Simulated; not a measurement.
C3H6SSi (SMILES [SiH3]C#CCS)

Input

```
crystal:
  periodic: [false, false, false]
  atoms:
    - {symbol: C, position_ang: [-1.870685, 0.188224, 0.237195]}
    - {symbol: C, position_ang: [-1.542961, -0.744129, 0.951185]}
    - {symbol: C, position_ang: [-1.175827, -1.845430, 1.818790]}
    - {symbol: S, position_ang: [-0.473141, -1.326959, 3.426808]}
    - {symbol: Si, position_ang: [-2.345803, 1.592118, -0.833922]}
    - {symbol: H, position_ang: [-3.360764, 1.143830, -1.832193]}
    - {symbol: H, position_ang: [-1.145906, 2.109786, -1.554055]}
    - {symbol: H, position_ang: [-2.929075, 2.685350, -0.001962]}
    - {symbol: H, position_ang: [-2.036298, -2.512886, 1.983177]}
    - {symbol: H, position_ang: [-0.384755, -2.453453, 1.351266]}
    - {symbol: H, position_ang: [-1.565507, -0.651796, 3.843738]}
basis:
  gaussian: {orbitals: def2-TZVPD}
hamiltonian: {xc: pbe0}
output: {forces: true, orbitals: {seedname: orbitals}}
```

Command:

```sh
dft run input.yaml --threads 2 --pin off --max-ram 5220MiB --events-out events.jsonl --progress --plain --runs-dir runs
```

Geometry: PBE0-D3(BJ)/def2-SVP.

These are results of isolated molecule in a Gaussian basis; Kohn-Sham density functional theory, functional PBE0, not measurements.

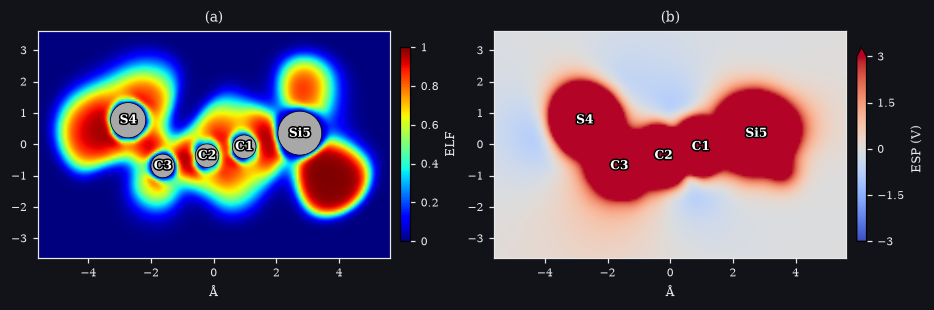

Figure 1. (a) electron localisation function; (b) electrostatic potential on the plane of atoms C2, C3 and S4. Grey discs cover the atomic cores in the ELF map.

Read the bonding off the picture.

- The section cuts through C, S and Si sites.
- C–C (1.22 Å): the ELF peaks at about 0.85 between the atoms: a short, multiple covalent bond.
- C–Si (1.83 Å): the ELF peaks at about 0.95 between the atoms, as expected for a shared electron pair.
- C–S (1.83 Å): the ELF peaks at about 0.90 between the atoms (localised, covalent bonding).
- The ELF also peaks beside S4, away from the bonds: lone-pair regions.
- In this plane, outside the dense part of the molecule, the potential is most negative (−0.8 V) near C2.

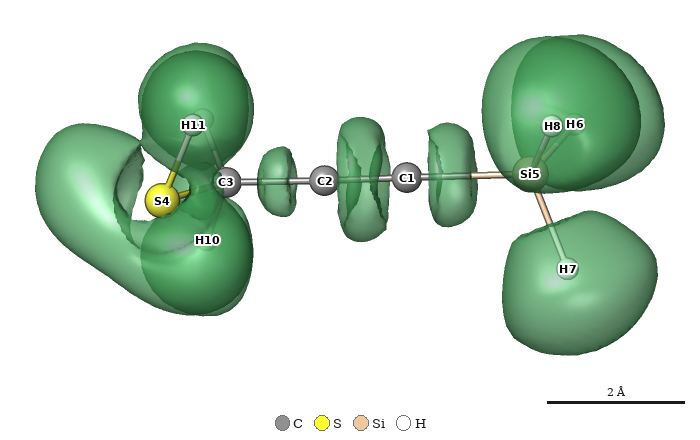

Figure 2. Isosurface of the ELF at 0.8 (green), seen from one side. Core shells and regions of very low density are left out.

Describe the localisation domains.

The surface consists of two regions between bonded C–C atoms (shared pairs), one region between bonded C–S atoms (shared pairs), one region between bonded C–Si atoms (shared pairs), five regions around hydrogen nuclei and one joined region spread over several atoms (H, S), in which their bonds and any lone pairs are merged.

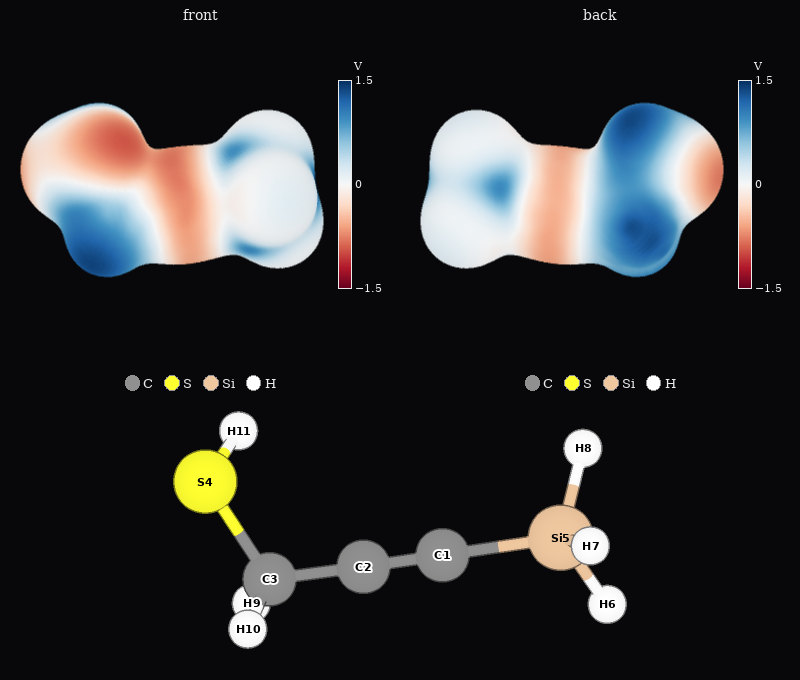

Figure 3. The electrostatic potential painted on the density surface at 0.002 e/bohr³, seen from the front and from behind; red is negative and blue positive. The bare structure is drawn below in the same view.

Which sites attract a positive test charge, and which a negative one?

A positive charge is drawn to the negative regions and a negative charge to the positive ones. The most negative region (about −0.9 V, or −21 kcal/mol for a unit charge) lies over S4, the most positive (about +1.3 V, or +30 kcal/mol for a unit charge) over H9, H10 and H11.

How polar is the molecule by this calculation?

Its dipole moment is 1.05 D.

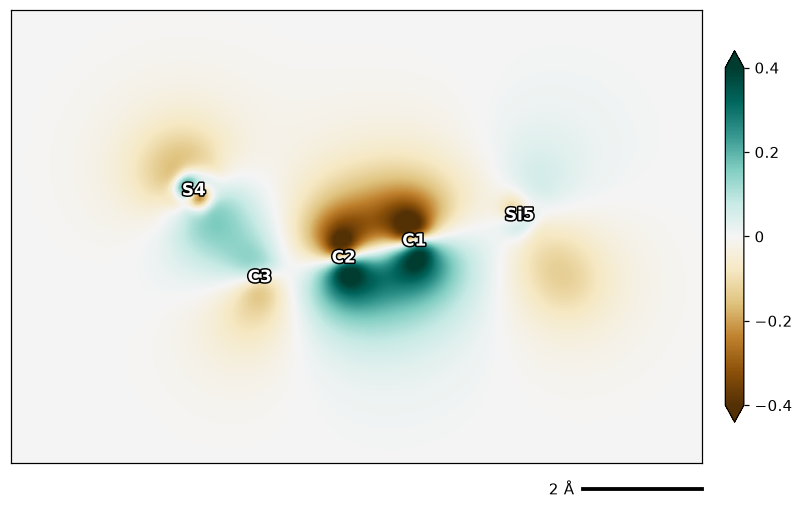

Figure 4. The HOMO−1 on the plane of atoms C2, C3 and S4 (values in Å⁻³ᐟ²; the overall sign is arbitrary).

Where does this orbital lie, and at what energy?

By Hirshfeld shares it lies mainly on C1 (about 35 %) and C2 (about 35 %); π-bonding across C1–C2. Its energy is −7.94 eV.

The run behind this (11 atoms in its input) took 8.7 s (wall time) on 2 threads of Intel Xeon 6975P-C (Granite Rapids). The host was shared, and the program was a development build.
